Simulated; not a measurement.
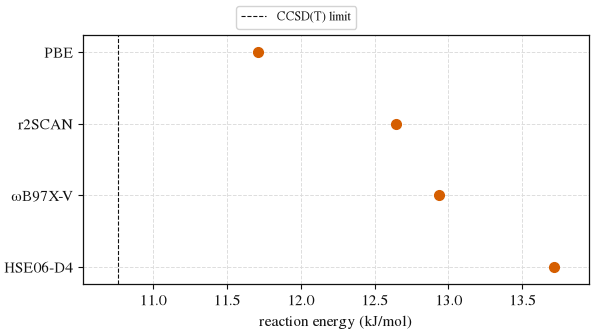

Electronic reaction energy of PNH₄Te (NP[TeH]) + CH₅FOSSi (OC(F)S[SiH3]) → SiPNH₆S (NPS[SiH3]) + CH₃FOTe (OC(F)[TeH]) (SMILES in brackets) at several levels (functionals in def2-TZVPP unless a basis is named), isolated molecules at PBE0-D4 triple-zeta geometries, minima by their frequencies, no zero-point or thermal terms. The line is frozen-core CCSD(T) at the basis limit (MP2 extrapolated from triple and quadruple zeta, plus CCSD(T) less MP2 in a smaller set). No dispersion term is added to PBE and r2SCAN. Core potentials past Kr.

What do zero-point energy and temperature add?

Zero-point change −0.8 kJ/mol; at 298.15 K and 1 bar the CCSD(T) limit plus thermal terms gives an enthalpy of reaction of 10.6 and a free energy of 8.2 kJ/mol (harmonic PBE0-D4 modes, ideal gas).

Give the values.

| level | kJ/mol | less CCSD(T) limit |
| --- | --- | --- |
| PBE | 11.7 | 0.9 |
| r2SCAN | 12.6 | 1.9 |
| ωB97X-V | 12.9 | 2.2 |
| HSE06-D4 | 13.7 | 3.0 |
| CCSD(T) limit | 10.8 | 0.0 |

Known limits of this run: outer-core shells are correlated without core-valence functions, which makes the correlated values less sure; spin-orbit coupling is left out, and with Te it can shift these values; one conformer of each flexible molecule.
